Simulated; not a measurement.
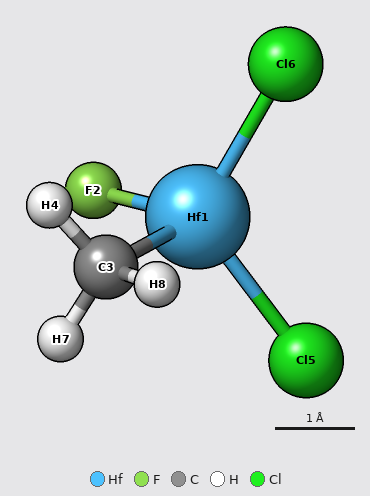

The input geometry (ball-and-stick view, seen at a tilt; atoms are numbered from 1 in the order of the input). Sticks mark near contacts. Bond lengths as drawn: Cl–Hf 2.36 Å, C–H 1.11 Å, C–Hf 2.19 Å and F–Hf 1.91 Å.

Run report: CH$_{3}$Cl$_{2}$FHf, nudged elastic band

CH$_{3}$Cl$_{2}$FHf, computed with RKS PBE/def2-SVP.

One setting was made poor on purpose. It belongs to a series of runs on one base structure; here: band between the two ends. Figures and captions count atoms from 1; the log counts them from 0 in places.

## The input
```yaml
crystal:
  periodic: [false, false, false]
  atoms:
    - { symbol: Hf, position_ang: [0.314682, 0.135826, -0.978918] }
    - { symbol: F, position_ang: [1.514443, 1.619185, -0.92289] }
    - { symbol: C, position_ang: [-0.29998, -0.084509, 1.11053] }
    - { symbol: H, position_ang: [0.581865, -0.264122, 1.764958] }
    - { symbol: Cl, position_ang: [-1.67498, 0.591383, -2.159625] }
    - { symbol: Cl, position_ang: [1.37498, -1.897971, -1.52645] }
    - { symbol: H, position_ang: [-0.808523, 0.837009, 1.471662] }
    - { symbol: H, position_ang: [-1.002488, -0.936802, 1.240734] }
basis:
  gaussian: { orbitals: def2-SVP }
hamiltonian:
  xc: pbe
neb:
  order_check: false
  images: 9
  f_tol: 0.2
  max_iterations: 60
  final_atoms:
    - { symbol: Hf, position_ang: [0.32224085, 0.12863521, -0.96904093] }
    - { symbol: F, position_ang: [1.73902551, 1.40690178, -0.91364588] }
    - { symbol: C, position_ang: [-0.30123485, -0.08259725, 1.12730414] }
    - { symbol: H, position_ang: [0.39315807, 0.45122544, 1.81330188] }
    - { symbol: Cl, position_ang: [-1.56864911, 0.92314545, -2.13279436] }
    - { symbol: Cl, position_ang: [1.05951882, -2.00712364, -1.64391268] }
    - { symbol: H, position_ang: [-1.3211973, 0.33242693, 1.28702282] }
    - { symbol: H, position_ang: [-0.32286301, -1.15261493, 1.43176603] }
  initial_path:
    images:
      - { positions_ang: [[0.314682, 0.135826, -0.978918], [1.514443, 1.619185, -0.92289], [-0.29998, -0.084509, 1.11053], [0.581865, -0.264122, 1.764958], [-1.67498, 0.591383, -2.159625], [1.37498, -1.897971, -1.52645], [-0.808523, 0.837009, 1.471662], [-1.002488, -0.936802, 1.240734]] }
      - { positions_ang: [[0.17312364, 0.00442408, -0.97776686], [1.48378839, 1.51746507, -0.7617849], [-0.32672097, -0.08739997, 1.11829183], [0.59411842, -0.07077398, 1.56851077], [-1.56896069, 0.69542386, -2.22839543], [1.36464807, -1.9052662, -1.57387552], [-0.89430937, 0.7707556, 1.49230622], [-0.82568849, -0.92462945, 1.36271489]] }
      - { positions_ang: [[0.03156527, -0.12697784, -0.97661571], [1.45313377, 1.41574514, -0.6006798], [-0.35346195, -0.09029094, 1.12605366], [0.60637185, 0.12257404, 1.37206353], [-1.46294138, 0.79946471, -2.29716587], [1.35431615, -1.91256141, -1.62130103], [-0.98009573, 0.70450219, 1.51295043], [-0.64888898, -0.9124569, 1.48469578]] }
      - { positions_ang: [[-0.10999309, -0.25837976, -0.97546457], [1.42247916, 1.31402522, -0.4395747], [-0.38020292, -0.09318191, 1.1338155], [0.61862527, 0.31592206, 1.1756163], [-1.35692207, 0.90350557, -2.3659363], [1.34398422, -1.91985661, -1.66872655], [-1.0658821, 0.63824879, 1.53359465], [-0.47208947, -0.90028435, 1.60667667]] }
      - { positions_ang: [[-0.25155146, -0.38978169, -0.97431343], [1.39182455, 1.21230529, -0.2784696], [-0.40694389, -0.09607288, 1.14157733], [0.63087869, 0.50927008, 0.97916907], [-1.25090275, 1.00754643, -2.43470674], [1.33365229, -1.92715182, -1.71615206], [-1.15166847, 0.57199538, 1.55423887], [-0.29528996, -0.8881118, 1.72865756]] }
      - { positions_ang: [[-0.39310982, -0.52118361, -0.97316228], [1.36116993, 1.11058536, -0.11736451], [-0.43368486, -0.09896385, 1.14933916], [0.64313212, 0.7026181, 0.78272184], [-1.14488344, 1.11158728, -2.50347717], [1.32332036, -1.93444702, -1.76357758], [-1.23745484, 0.50574198, 1.57488308], [-0.11849045, -0.87593924, 1.85063846]] }
      - { positions_ang: [[-0.25003969, -0.39121984, -0.97233801], [1.43674105, 1.16984864, -0.27662078], [-0.40719486, -0.09569053, 1.14493216], [0.59313731, 0.65233957, 0.98883784], [-1.22963658, 1.07389892, -2.42934061], [1.27056006, -1.94898234, -1.7396446], [-1.25420333, 0.47107897, 1.51731103], [-0.15936496, -0.93127438, 1.76686397]] }
      - { positions_ang: [[-0.10696955, -0.26125608, -0.97151374], [1.51231216, 1.22911193, -0.43587706], [-0.38070486, -0.09241721, 1.14052515], [0.5431425, 0.60206104, 1.19495385], [-1.31438971, 1.03621055, -2.35520405], [1.21779975, -1.96351767, -1.71571162], [-1.27095182, 0.43641596, 1.45973898], [-0.20023947, -0.98660952, 1.68308948]] }
      - { positions_ang: [[0.03610058, -0.13129231, -0.97068947], [1.58788328, 1.28837521, -0.59513333], [-0.35421485, -0.08914389, 1.13611815], [0.49314769, 0.5517825, 1.40106986], [-1.39914284, 0.99852218, -2.28106749], [1.16503944, -1.97805299, -1.69177864], [-1.28770031, 0.40175295, 1.40216692], [-0.24111398, -1.04194465, 1.599315]] }
      - { positions_ang: [[0.17917072, -0.00132855, -0.9698652], [1.6634544, 1.34763849, -0.75438961], [-0.32772485, -0.08587057, 1.13171114], [0.44315288, 0.50150397, 1.60718587], [-1.48389598, 0.96083382, -2.20693092], [1.11227913, -1.99258831, -1.66784566], [-1.3044488, 0.36708994, 1.34459487], [-0.2819885, -1.09727979, 1.51554051]] }
      - { positions_ang: [[0.32224085, 0.12863521, -0.96904093], [1.73902551, 1.40690178, -0.91364588], [-0.30123485, -0.08259725, 1.12730414], [0.39315807, 0.45122544, 1.81330188], [-1.56864911, 0.92314545, -2.13279436], [1.05951882, -2.00712364, -1.64391268], [-1.3211973, 0.33242693, 1.28702282], [-0.32286301, -1.15261493, 1.43176603]] }
```

Machine: 2 threads of Intel Xeon (Sapphire Rapids), 16 GiB of memory available, shared host.

Command:
```bash
dft run input.yaml --threads 2 --pin off --max-ram 3072MiB --backend cpu --events-out ev --progress --plain --runs-dir out
```

## The program's output
```
Engine: dft, x86_64-unknown-linux-gnu
Functional definition: PBE
  parameter kappa = 0.804
  parameter beta = 0.06672455060314922
  exchange = pbe_x(kappa = kappa, mu = beta*pi^2/3)
  correlation = pbe_c(beta = beta)
1184 factors; their error is unknown
mean field evaluation 1: about -30127.1755 eV, gradient 6.6e1 eV
mean field evaluation 2: about -30067.6049 eV, gradient 1.8e2 eV
mean field evaluation 4: about -30136.4669 eV, gradient 2.1e1 eV
mean field evaluation 8: about -30137.2984 eV, gradient 1.2e-1 eV
mean field evaluation 16: about -30137.2049 eV, gradient 1.3e-3 eV
mean field -30137.20491217 eV, -1107.5218527910 hartree, gradient 2.8e-5 eV, S^2 0.000000; 0 other end points of the search recorded, 0 dependent functions left out
the calculation of the forces begins
reference -30137.20498837 eV, -1107.5218555914 hartree; 32, 32 occupied and 79, 79 virtual orbitals, 1184 factors
1184 factors; their error is unknown
mean field evaluation 32: about -30137.1561 eV, gradient 1.1e-1 eV
mean field -30137.15610491 eV, -1107.5200591575 hartree, gradient 5.6e-5 eV, S^2 0.000000; 0 other end points of the search recorded, 0 dependent functions left out
[... from here on the field's lines of each further geometry are left out, up to the last ...]
NEB iter   1: max|band force component| = 7.675e0 eV/Å  barrier→ = 4.2425 eV  barrier← = 4.1937 eV  Δτ_max = 0.2000 Å  (332 SCF iters)
NEB iter   2: max|band force component| = 2.354e0 eV/Å  barrier→ = 3.3259 eV  barrier← = 3.2771 eV  Δτ_max = 0.2000 Å  (341 SCF iters)
NEB iter   3: max|band force component| = 4.010e0 eV/Å  barrier→ = 2.5372 eV  barrier← = 2.4884 eV  Δτ_max = 0.1010 Å  (325 SCF iters)
NEB iter   4: max|band force component| = 2.864e0 eV/Å  barrier→ = 1.8991 eV  barrier← = 1.8503 eV  Δτ_max = 0.0996 Å  (300 SCF iters)
NEB iter   5: max|band force component| = 2.148e0 eV/Å  barrier→ = 1.4928 eV  barrier← = 1.4440 eV  Δτ_max = 0.1993 Å  (294 SCF iters)
NEB iter   6: max|band force component| = 3.312e0 eV/Å  barrier→ = 1.0928 eV  barrier← = 1.0440 eV  Δτ_max = 0.0990 Å  (294 SCF iters)
NEB iter   7: max|band force component| = 1.466e0 eV/Å  barrier→ = 0.6093 eV  barrier← = 0.5605 eV  Δτ_max = 0.1977 Å  (272 SCF iters)
NEB iter   8: max|band force component| = 1.373e0 eV/Å  barrier→ = 0.3511 eV  barrier← = 0.3023 eV  Δτ_max = 0.1986 Å  (289 SCF iters)
NEB iter   9: max|band force component| = 7.627e-1 eV/Å  barrier→ = 0.2353 eV  barrier← = 0.1865 eV  Δτ_max = 0.1713 Å  (296 SCF iters)
NEB iter  10: max|band force component| = 7.090e-1 eV/Å  barrier→ = 0.1153 eV  barrier← = 0.0665 eV  Δτ_max = 0.1977 Å  (287 SCF iters)
NEB iter  11: max|band force component| = 3.589e-1 eV/Å  barrier→ = 0.0588 eV  barrier← = 0.0100 eV  CI = image 5  Δτ_max = 0.1976 Å  (281 SCF iters)
NEB iter  12: max|band force component| = 2.420e-1 eV/Å  barrier→ = 0.0442 eV  barrier← = -0.0046 eV  CI = image 9  Δτ_max = 0.0887 Å  (281 SCF iters)
the calculation of the forces begins
reference -30137.16305599 eV, -1107.5203146047 hartree; 32, 32 occupied and 79, 79 virtual orbitals, 1184 factors
1184 factors; their error is unknown
mean field evaluation 1280: about -30137.1582 eV, gradient 4.2e-3 eV
mean field -30137.15817420 eV, -1107.5201352022 hartree, gradient 2.0e-5 eV, S^2 0.000000; 1 other end points of the search recorded, 0 dependent functions left out
the calculation of the forces begins
reference -30137.15824922 eV, -1107.5201379593 hartree; 32, 32 occupied and 79, 79 virtual orbitals, 1184 factors
NEB iter  13: max|band force component| = 1.145e-1 eV/Å  barrier→ = 0.0467 eV  barrier← = -0.0021 eV  CI = image 9  Δτ_max = 0.0000 Å  (717 SCF iters)
```

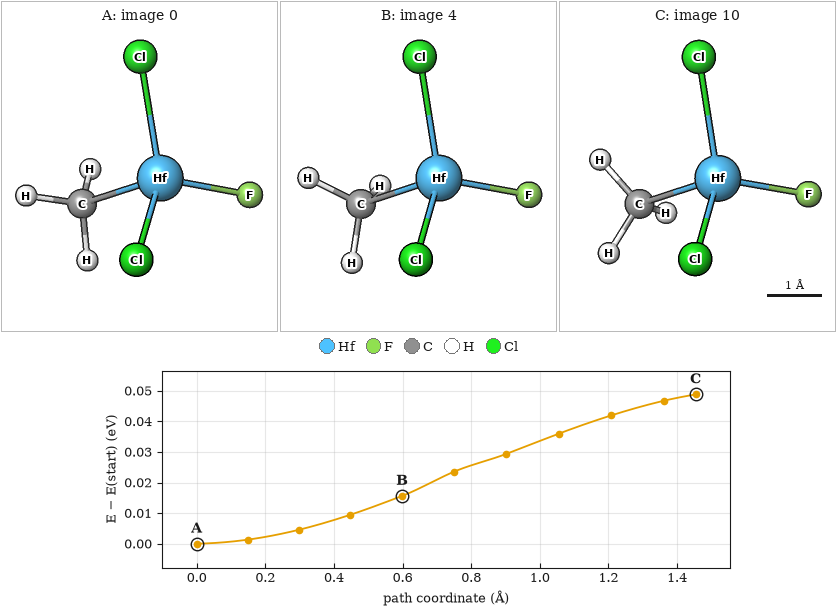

Images of the last band (counted from 0; ball-and-stick, seen at a tilt) above the energy along the path; the line is a cubic interpolation that uses the forces. No image lies above both ends; the end is 0.049 eV above the start. The path is 1.45 Å long. The band converged in 13 iterations.

```
Total energy: -30137.15824922 eV, -1107.5201379593 hartree
Atom 0 at     0.323890     0.118596    -0.969431 Å, force     0.017054    -0.010107    -0.003745 eV/Å
Atom 1 at     1.734000     1.403963    -0.923344 Å, force    -0.020015     0.002401    -0.001158 eV/Å
Atom 2 at    -0.305456    -0.069125     1.127654 Å, force    -0.001743     0.002706     0.008238 eV/Å
Atom 3 at     0.413483     0.429617     1.814401 Å, force     0.002461    -0.014682    -0.004424 eV/Å
Atom 4 at    -1.567468     0.880424    -2.153743 Å, force     0.000005    -0.000806     0.000471 eV/Å
Atom 5 at     1.082767    -2.018588    -1.615325 Å, force     0.001753     0.007549     0.006943 eV/Å
Atom 6 at    -1.304601     0.392531     1.290145 Å, force     0.010899     0.011710     0.000882 eV/Å
Atom 7 at    -0.376615    -1.137418     1.429644 Å, force    -0.010415     0.001230    -0.007205 eV/Å
Dipole moment:    -0.070198    -0.009380     0.270249 e Å
this run last wrote the band of iteration 13 to [file]
```

## The last band as extended XYZ (Å, eV, eV/Å)
```
8
Properties=species:S:1:pos:R:3:forces:R:3 image=0 energy=-30137.20491
Hf    0.3147    0.1358   -0.9789   -0.0004  -0.0006   0.0001
F     1.5144    1.6192   -0.9229   -0.0007   0.0009  -0.0004
C    -0.3000   -0.0845    1.1105   -0.0001  -0.0004   0.0005
H     0.5819   -0.2641    1.7650   -0.0006  -0.0007   0.0000
Cl   -1.6750    0.5914   -2.1596    0.0006  -0.0005  -0.0007
Cl    1.3750   -1.8980   -1.5265   -0.0001   0.0004   0.0002
H    -0.8085    0.8370    1.4717    0.0017   0.0000   0.0008
H    -1.0025   -0.9368    1.2407   -0.0004   0.0009  -0.0007
8
Properties=species:S:1:pos:R:3:forces:R:3 image=1 energy=-30137.20359
Hf    0.3166    0.1292   -0.9786    0.0000  -0.0004  -0.0005
F     1.5393    1.5939   -0.9269   -0.0026   0.0023  -0.0007
C    -0.3012   -0.0776    1.1116    0.0011   0.0010  -0.0034
H     0.5851   -0.1757    1.7772   -0.0005  -0.0084  -0.0002
Cl   -1.6635    0.6138   -2.1637   -0.0010  -0.0035   0.0002
Cl    1.3435   -1.9225   -1.5229    0.0038   0.0020   0.0018
H    -0.8782    0.8138    1.4441    0.0063   0.0031   0.0031
H    -0.9414   -0.9749    1.2592   -0.0072   0.0039  -0.0001
8
Properties=species:S:1:pos:R:3:forces:R:3 image=2 energy=-30137.20035
Hf    0.3206    0.1102   -0.9785    0.0003  -0.0011  -0.0009
F     1.5683    1.5541   -0.9467   -0.0047   0.0043  -0.0020
C    -0.3047   -0.0568    1.1140    0.0014  -0.0013  -0.0177
H     0.5788   -0.0658    1.7902    0.0002  -0.0148   0.0036
Cl   -1.6466    0.6114   -2.1781   -0.0018  -0.0052   0.0011
Cl    1.3123   -1.9655   -1.4965    0.0067   0.0040   0.0049
H    -0.9472    0.8036    1.4052    0.0104   0.0072   0.0087
H    -0.8815   -0.9911    1.2904   -0.0125   0.0070   0.0022
8
Properties=species:S:1:pos:R:3:forces:R:3 image=3 energy=-30137.19544
Hf    0.3283    0.0882   -0.9770   -0.0028   0.0008   0.0049
F     1.6029    1.5085   -0.9630   -0.0058   0.0063  -0.0018
C    -0.3133   -0.0344    1.1154    0.0265  -0.0014  -0.0304
H     0.5593    0.0460    1.8011   -0.0051  -0.0202   0.0004
Cl   -1.6196    0.6101   -2.1989   -0.0024  -0.0084   0.0005
Cl    1.2850   -2.0114   -1.4636    0.0080   0.0040   0.0073
H    -1.0165    0.7918    1.3613    0.0059   0.0067   0.0156
H    -0.8260   -0.9988    1.3245   -0.0243   0.0123   0.0035
8
Properties=species:S:1:pos:R:3:forces:R:3 image=4 energy=-30137.18929
Hf    0.3310    0.0822   -0.9753   -0.0039   0.0249   0.0062
F     1.6317    1.4789   -0.9628   -0.0124  -0.0014   0.0000
C    -0.3147   -0.0320    1.1178   -0.0131  -0.0089  -0.0210
H     0.5429    0.1255    1.8086    0.0016  -0.0199   0.0025
Cl   -1.6018    0.6487   -2.2021    0.0002  -0.0151   0.0031
Cl    1.2523   -2.0294   -1.4752    0.0109  -0.0053   0.0075
H    -1.0771    0.7487    1.3375    0.0290   0.0041   0.0114
H    -0.7643   -1.0227    1.3514   -0.0123   0.0216  -0.0098
8
Properties=species:S:1:pos:R:3:forces:R:3 image=5 energy=-30137.18137
Hf    0.3210    0.0765   -0.9746   -0.0280  -0.0403  -0.0350
F     1.6434    1.4478   -0.9326    0.0346   0.0477  -0.0141
C    -0.3170   -0.0379    1.1200   -0.0343   0.0278  -0.1150
H     0.5387    0.1981    1.7857    0.0618  -0.0151   0.0815
Cl   -1.5870    0.7003   -2.2175    0.0173  -0.0279   0.0269
Cl    1.2208   -2.0428   -1.4928   -0.0072   0.0257   0.0138
H    -1.1211    0.7027    1.3232   -0.0041   0.0222   0.0296
H    -0.6988   -1.0448    1.3887   -0.0401  -0.0401   0.0123
8
Properties=species:S:1:pos:R:3:forces:R:3 image=6 energy=-30137.17557
Hf    0.3273    0.0901   -0.9720    0.0187   0.0577  -0.0165
F     1.6706    1.4478   -0.9419   -0.0388  -0.0348  -0.0027
C    -0.3134   -0.0457    1.1225   -0.0148   0.0339  -0.0822
H     0.5135    0.2537    1.8005    0.0481  -0.0221   0.0557
Cl   -1.5831    0.7422   -2.1920    0.0051  -0.0197   0.0094
Cl    1.1789   -2.0382   -1.5237    0.0128   0.0007   0.0081
H    -1.1742    0.6303    1.3202    0.0041   0.0074   0.0130
H    -0.6196   -1.0803    1.3864   -0.0350  -0.0232   0.0151
8
Properties=species:S:1:pos:R:3:forces:R:3 image=7 energy=-30137.16897
Hf    0.3277    0.0965   -0.9717   -0.0553  -0.0133  -0.0123
F     1.6935    1.4266   -0.9465    0.0226   0.0355   0.0031
C    -0.3114   -0.0474    1.1244    0.0069   0.0052  -0.0313
H     0.4864    0.3198    1.8063    0.0100  -0.0268   0.0227
Cl   -1.5793    0.7838   -2.1775    0.0086  -0.0160   0.0021
Cl    1.1489   -2.0377   -1.5476    0.0089  -0.0005   0.0079
H    -1.2249    0.5585    1.3129    0.0140   0.0199   0.0024
H    -0.5408   -1.1001    1.3997   -0.0158  -0.0039   0.0054
8
Properties=species:S:1:pos:R:3:forces:R:3 image=8 energy=-30137.16298
Hf    0.3255    0.1064   -0.9718   -0.0031  -0.0035   0.0046
F     1.7122    1.4165   -0.9343   -0.0052   0.0079  -0.0011
C    -0.3081   -0.0585    1.1252   -0.0046   0.0096  -0.0331
H     0.4525    0.3774    1.8087    0.0152  -0.0161   0.0196
Cl   -1.5726    0.8339   -2.1672   -0.0003  -0.0116  -0.0017
Cl    1.1170   -2.0319   -1.5730    0.0059   0.0044   0.0006
H    -1.2672    0.4773    1.2978    0.0048   0.0232   0.0082
H    -0.4593   -1.1212    1.4145   -0.0125  -0.0140   0.0029
8
Properties=species:S:1:pos:R:3:forces:R:3 image=9 energy=-30137.15817
Hf    0.3239    0.1186   -0.9694    0.0171  -0.0101  -0.0037
F     1.7340    1.4040   -0.9233   -0.0200   0.0024  -0.0012
C    -0.3055   -0.0691    1.1277   -0.0017   0.0027   0.0082
H     0.4135    0.4296    1.8144    0.0025  -0.0147  -0.0044
Cl   -1.5675    0.8804   -2.1537    0.0000  -0.0008   0.0005
Cl    1.0828   -2.0186   -1.6153    0.0018   0.0075   0.0069
H    -1.3046    0.3925    1.2901    0.0109   0.0117   0.0009
H    -0.3766   -1.1374    1.4296   -0.0104   0.0012  -0.0072
8
Properties=species:S:1:pos:R:3:forces:R:3 image=10 energy=-30137.15610
Hf    0.3222    0.1286   -0.9690    0.0098   0.0062  -0.0085
F     1.7390    1.4069   -0.9136   -0.0213  -0.0105   0.0004
C    -0.3012   -0.0826    1.1273    0.0006   0.0018   0.0184
H     0.3932    0.4512    1.8133   -0.0056  -0.0167  -0.0062
Cl   -1.5686    0.9231   -2.1328    0.0045  -0.0046   0.0007
Cl    1.0595   -2.0071   -1.6439    0.0042   0.0060   0.0020
H    -1.3212    0.3324    1.2870    0.0146   0.0072   0.0001
H    -0.3229   -1.1526    1.4318   -0.0068   0.0106  -0.0068
```

## Key numbers

```csv
quantity,value
outcome,converged
"highest image above the start",0.047 eV
"highest image above the end",−0.002 eV
wall time,3.5 min (CPU time 6.7 min)
peak memory,0.25 GiB
```

## Notes

A deliberately poor setting: loose force. Whether the highest image is a saddle point, and of what order, was not checked.
